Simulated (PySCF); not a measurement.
## Saddle-point search, with input and output: SnH$_{3}$OF (part 1 of 2)

The run: saddle-point search of SnH$_{3}$OF. Method and program: N12/ma-def2-SVP, RKS, core potentials def2-svp (PySCF 2.14.0).

Figures and captions count atoms from 1; the log counts them from 0 in places.

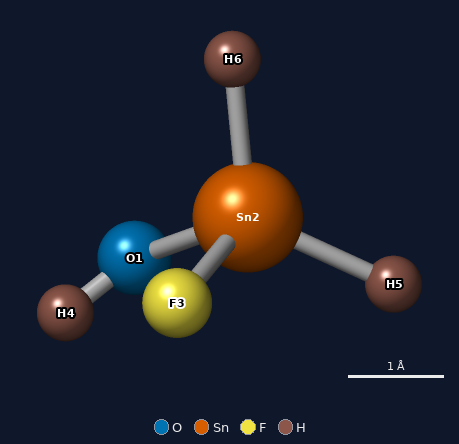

The structure as given in the input (ball-and-stick view, seen at a tilt; atoms are numbered from 1 in the order of the input). Sticks mark near contacts. Bond lengths as drawn: F–Sn 1.92 Å, H–O 0.96 Å, H–Sn 1.69 to 1.70 Å and O–Sn 1.95 Å.

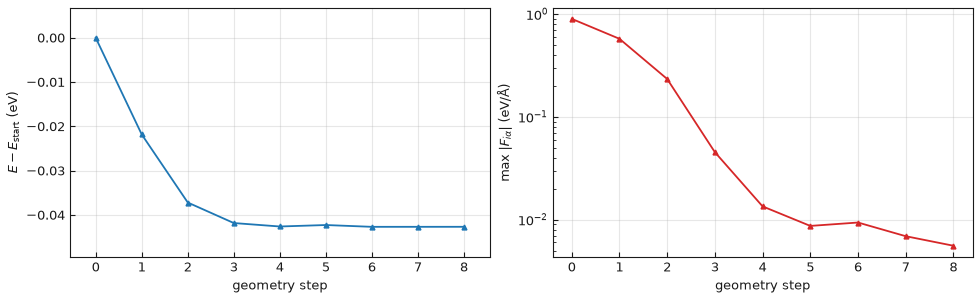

Progress of the saddle-point search, step by step (steps are counted from 0).

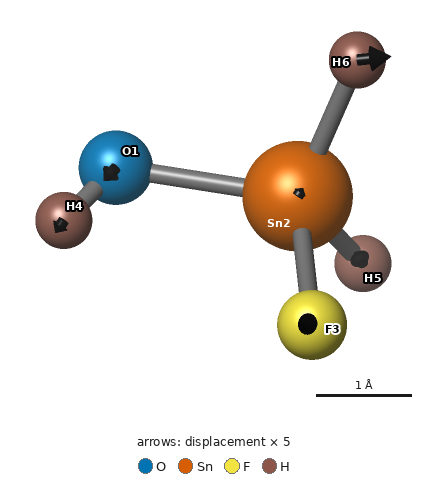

The starting structure with the displacements as black arrows, magnified 5 times (ball-and-stick view, seen on its broad side). The two geometries are laid on each other by the best rigid fit. Over 8 geometry steps the energy falls by 0.043 eV. Largest force component: 0.9 eV/Å at the start, 0.0056 eV/Å at the end. The atom that moves furthest after the best rigid fit is H6 (0.074 Å). By element the largest moves are H 0.074 Å, F 0.052 Å, O 0.042 Å, Sn 0.021 Å. Among the contacts that change: Sn2–F3 1.922 → 1.962 Å, O1–Sn2 1.948 → 1.981 Å, Sn2–H6 1.692 → 1.712 Å, Sn2–H5 1.701 → 1.712 Å. Among the angles that change: O1–Sn2–H6 106.0° → 109.5°, O1–Sn2–H5 111.8° → 109.6°, F3–Sn2–H5 104.3° → 106.4°. (Atoms are counted from 1 in the order of the input.)

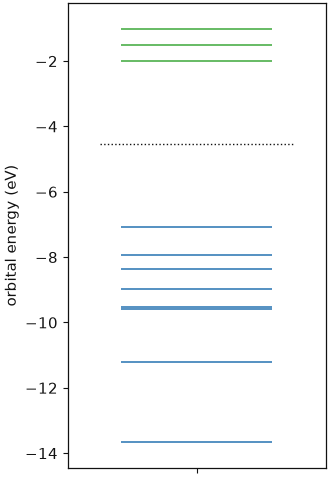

Orbital energies near the frontier; the dotted line parts filled from empty levels, and levels within 0.02 eV of each other stand side by side. Highest filled −7.08 eV, lowest empty −2.01 eV, 5.07 eV apart.

These pictures come from the run below.

### The input (run.py)
```python
from pyscf import gto, dft
from pyscf.geomopt.geometric_solver import kernel as optimise

mol = gto.M(
    atom='''
O   -1.414400  -0.333000  -0.425000
Sn   0.302300   0.255900   0.283700
F    1.409100  -1.315100   0.302100
H   -1.441271  -1.263223  -0.660771
H    1.096100   1.317100  -0.782100
H    0.017500   0.696700   1.891900
''',
    verbose=3,
    max_memory=1860,
    charge=0,
    basis='ma-def2-svp',
    ecp={'Sn': 'def2-svp'},
)

myscf = dft.RKS(mol, xc='n12')
myscf = myscf.density_fit(auxbasis='def2-universal-jfit')
converged, mol_eq = optimise(myscf, maxsteps=60, transition=True, hessian=True)
print('converged:', converged)
print(mol_eq.tostring())

myscf.reset(mol_eq)
mol = mol_eq
myscf.kernel()
energy = myscf.e_tot
print('E(%s) = %.9f' % ('N12', energy))
```

Launched with:
```bash
OMP_NUM_THREADS=1 python run.py
```

### What the program printed
```
converged SCF energy = -391.529129570039

#|     Arguments passed to driver run_optimizer():      |#
customengine              <pyscf.geomopt.geometric_solver.PySCFEngine object>
maxiter                   60
transition                True
----------------------------------------------------------
 Transition state optimization requested.
Custom engine selected.
Requested bond order-based connectivity but it is not available in the current engine
Bonds will be generated from interatomic distances less than 1.20 times sum of covalent radii
18 internal coordinates being used (instead of 18 Cartesians)
Internal coordinate system (atoms numbered from 1):
Distance 1-2
Distance 1-4
Distance 2-3
Distance 2-5
Distance 2-6
Angle 2-1-4
Angle 1-2-3
Angle 1-2-5
Angle 1-2-6
Angle 3-2-5
Angle 3-2-6
Angle 5-2-6
Dihedral 4-1-2-3
Dihedral 4-1-2-5
Dihedral 4-1-2-6
Translation-X 1-6
Translation-Y 1-6
Translation-Z 1-6
Rotation-A 1-6
Rotation-B 1-6
Rotation-C 1-6
<class 'geometric.internal.Distance'> : 5
<class 'geometric.internal.Angle'> : 7
<class 'geometric.internal.Dihedral'> : 3
<class 'geometric.internal.TranslationX'> : 1
<class 'geometric.internal.TranslationY'> : 1
<class 'geometric.internal.TranslationZ'> : 1
<class 'geometric.internal.RotationA'> : 1
<class 'geometric.internal.RotationB'> : 1
<class 'geometric.internal.RotationC'> : 1
> ===== Optimization Info: ====
> Job type: Transition state optimization
> Maximum number of optimization cycles: 60
> Initial / maximum trust radius (Angstrom): 0.010 / 0.030
> Convergence Criteria:
> Will converge when all 5 criteria are reached:
>  |Delta-E| < 1.00e-06
>  RMS-Grad  < 3.00e-04
>  Max-Grad  < 4.50e-04
>  RMS-Disp  < 1.20e-03
>  Max-Disp  < 1.80e-03
> === End Optimization Info ===

Geometry optimization cycle 1
Cartesian coordinates (Angstrom)
 Atom        New coordinates             dX        dY        dZ
   O  -1.414400  -0.333000  -0.425000    0.000000  0.000000  0.000000
  Sn   0.302300   0.255900   0.283700    0.000000  0.000000  0.000000
   F   1.409100  -1.315100   0.302100    0.000000  0.000000  0.000000
   H  -1.441271  -1.263223  -0.660771    0.000000  0.000000  0.000000
   H   1.096100   1.317100  -0.782100    0.000000  0.000000  0.000000
   H   0.017500   0.696700   1.891900    0.000000  0.000000  0.000000

WARN: Mole.unit (angstrom) is changed to Bohr

converged SCF energy = -391.529129570012
--------------- DFRKS_Scanner gradients ---------------
         x                y                z
0 O     0.0104267305     0.0053018144     0.0058565867
1 Sn    -0.0021753526    -0.0174921620    -0.0036625931
2 F    -0.0095682581     0.0156676377    -0.0004089686
3 H     0.0016477079     0.0009655931     0.0013285496
4 H    -0.0004292470    -0.0023441921     0.0022542390
5 H    -0.0005838954    -0.0019866816    -0.0056608979
----------------------------------------------
cycle 1: E = -391.52912957  dE = -391.529  norm(grad) = 0.0297481
>> Using Hessian data provided via params...
>> Initial Cartesian Hessian Eigenvalues
Hessian Eigenvalues:  -3.759e-03 -2.564e-03 -1.884e-03 -1.442e-03  5.280e-03  1.137e-02  1.423e-02
 1.521e-02  1.674e-02  3.735e-02  1.171e-01  1.370e-01    .....    1.115e+00  1.206e+00  1.289e+00

== Summary of harmonic free energy analysis ==
Note: Rotational symmetry is set to 1 regardless of true symmetry
1 Imaginary Frequencies (cm^-1): 216.434i
Note: Free energy does not include contribution from imaginary mode(s)

Free energy contributions calculated at @ 300.00 K:
Zero-point vibrational energy:                                   17.4578 kcal/mol
H   (Trans + Rot + Vib = Tot):   1.4904 +   0.8942 +   1.1186 =   3.5032 kcal/mol
S   (Trans + Rot + Vib = Tot):  41.1144 +  24.7267 +   5.6528 =  71.4939 cal/mol/K
TS  (Trans + Rot + Vib = Tot):  12.3343 +   7.4180 +   1.6959 =  21.4482 kcal/mol

Ground State Electronic Energy    : E0                        =  -391.52912957 au (   -245688.2382 kcal/mol)
Free Energy Correction (Harmonic) : ZPVE + [H-TS]_T,R,V       =    -0.00077634 au (        -0.4872 kcal/mol)
Gibbs Free Energy (Harmonic)      : E0 + ZPVE + [H-TS]_T,R,V  =  -391.52990591 au (   -245688.7253 kcal/mol)

Step    0 : Gradient = 1.214e-02/1.836e-02 (rms/max) Energy = -391.5291295700
Hessian Eigenvalues:  -1.583e-03 -7.059e-04  1.562e-03  2.540e-03  3.690e-02  4.509e-02  5.217e-02
 6.125e-02  7.431e-02  8.852e-02  1.482e-01  1.534e-01    .....    1.324e+00  1.480e+00  1.577e+00

Geometry optimization cycle 2
Cartesian coordinates (Angstrom)
 Atom        New coordinates             dX        dY        dZ
   O  -1.421938  -0.341805  -0.427302   -0.007538 -0.008805 -0.002302
  Sn   0.302893   0.257007   0.284602    0.000593  0.001107  0.000902
   F   1.416256  -1.326461   0.305541    0.007156 -0.011361  0.003441
   H  -1.451709  -1.273842  -0.657710   -0.010438 -0.010619  0.003061
   H   1.088814   1.319580  -0.790156   -0.007286  0.002480 -0.008056
   H   0.029529   0.706046   1.898417    0.012029  0.009346  0.006517
converged SCF energy = -391.529931858836
--------------- DFRKS_Scanner gradients ---------------
         x                y                z
0 O     0.0064755516     0.0036399209     0.0039458327
1 Sn    -0.0012972339    -0.0111850321    -0.0025086239
2 F    -0.0058202861     0.0099164943    -0.0003432320
3 H     0.0010520125     0.0005329535     0.0009466990
4 H    -0.0001334872    -0.0017099768     0.0017598136
5 H    -0.0006089719    -0.0014079343    -0.0040367065
----------------------------------------------
cycle 2: E = -391.529931859  dE = -0.000802289  norm(grad) = 0.0190561
Step    1 : Displace = 1.025e-02/1.333e-02 (rms/max) Trust = 1.000e-02 (=) Grad = 7.780e-03/1.154e-02 (rms/max) E (change) = -391.5299318588 (-8.023e-04) Quality = 0.996
Hessian Eigenvalues:  -7.656e-04 -4.884e-04  1.566e-03  2.585e-03  3.690e-02  4.509e-02  5.232e-02
 6.154e-02  7.432e-02  8.957e-02  1.482e-01  1.535e-01    .....    1.320e+00  1.476e+00  1.565e+00

Geometry optimization cycle 3
Cartesian coordinates (Angstrom)
 Atom        New coordinates             dX        dY        dZ
   O  -1.417827  -0.339574  -0.470986    0.004112  0.002231 -0.043684
  Sn   0.303201   0.258452   0.285951    0.000307  0.001446  0.001349
   F   1.417429  -1.343518   0.306069    0.001173 -0.017057  0.000527
   H  -1.450861  -1.271528  -0.703378    0.000848  0.002314 -0.045668
   H   1.092065   1.337262  -0.776969    0.003252  0.017682  0.013187
   H   0.026630   0.695373   1.910960   -0.002899 -0.010672  0.012543
converged SCF energy = -391.530496448172
--------------- DFRKS_Scanner gradients ---------------
         x                y                z
0 O     0.0023395371     0.0015453947     0.0018238887
1 Sn    -0.0001554961    -0.0045450392    -0.0012823430
2 F    -0.0020693831     0.0039295824    -0.0001994829
3 H     0.0002970291     0.0001434358     0.0004356464
4 H     0.0001417043    -0.0008635470     0.0009334335
5 H    -0.0004843630    -0.0005915481    -0.0018100661
----------------------------------------------
cycle 3: E = -391.530496448  dE = -0.000564589  norm(grad) = 0.007686
Step    2 : Displace = 1.526e-02/2.239e-02 (rms/max) Trust = 1.414e-02 (+) Grad = 3.138e-03/4.725e-03 (rms/max) E (change) = -391.5304964482 (-5.646e-04) Quality = 0.975
Hessian Eigenvalues:  -5.378e-04  1.479e-03  2.204e-03  2.911e-03  3.691e-02  4.510e-02  5.237e-02
 6.176e-02  7.432e-02  8.970e-02  1.482e-01  1.532e-01    .....    1.320e+00  1.474e+00  1.562e+00

Geometry optimization cycle 4
Cartesian coordinates (Angstrom)
 Atom        New coordinates             dX        dY        dZ
   O  -1.412676  -0.355441  -0.487076    0.005150 -0.015867 -0.016090
  Sn   0.303230   0.260278   0.287291    0.000029  0.001826  0.001340
   F   1.418557  -1.352131   0.310020    0.001128 -0.008613  0.003951
   H  -1.438475  -1.289715  -0.711864    0.012386 -0.018187 -0.008486
   H   1.064864   1.348971  -0.790936   -0.027201  0.011710 -0.013967
   H   0.052416   0.700965   1.921514    0.025787  0.005591  0.010553
converged SCF energy = -391.530666771107
--------------- DFRKS_Scanner gradients ---------------
         x                y                z
0 O     0.0002268294     0.0001989598     0.0002339803
1 Sn     0.0003376198    -0.0008810844    -0.0002047437
2 F    -0.0003190684     0.0005299850    -0.0000227969
3 H    -0.0000601060     0.0000748976     0.0000338975
4 H     0.0001026762    -0.0001459689     0.0001277760
5 H    -0.0001396244    -0.0000558814    -0.0002051015
----------------------------------------------
cycle 4: E = -391.530666771  dE = -0.000170323  norm(grad) = 0.00125875
Step    3 : Displace = 1.896e-02/2.844e-02 (rms/max) Trust = 2.000e-02 (+) Grad = 5.139e-04/9.655e-04 (rms/max) E (change) = -391.5306667711 (-1.703e-04) Quality = 0.944
Hessian Eigenvalues:  -1.819e-04  1.526e-03  1.950e-03  3.767e-03  3.687e-02  4.499e-02  5.234e-02
 6.084e-02  7.432e-02  8.949e-02  1.482e-01  1.525e-01    .....    1.320e+00  1.470e+00  1.562e+00

Geometry optimization cycle 5
Cartesian coordinates (Angstrom)
 Atom        New coordinates             dX        dY        dZ
   O  -1.403504  -0.423317  -0.451160    0.009172 -0.067876  0.035916
  Sn   0.302756   0.260844   0.287796   -0.000473  0.000565  0.000505
   F   1.464988  -1.320230   0.298145    0.046432  0.031901 -0.011875
   H  -1.391423  -1.356392  -0.682523    0.047052 -0.066676  0.029341
   H   1.001498   1.369140  -0.813834   -0.063367  0.020169 -0.022897
   H   0.075718   0.705177   1.925217    0.023302  0.004212  0.003703
converged SCF energy = -391.5306953676
```

Run time: the PySCF run behind this (6 atoms in its input) took 3 min (wall time) on one thread of Intel Xeon at 2.5 GHz (Skylake/Cascade Lake). The host was shared with other jobs.
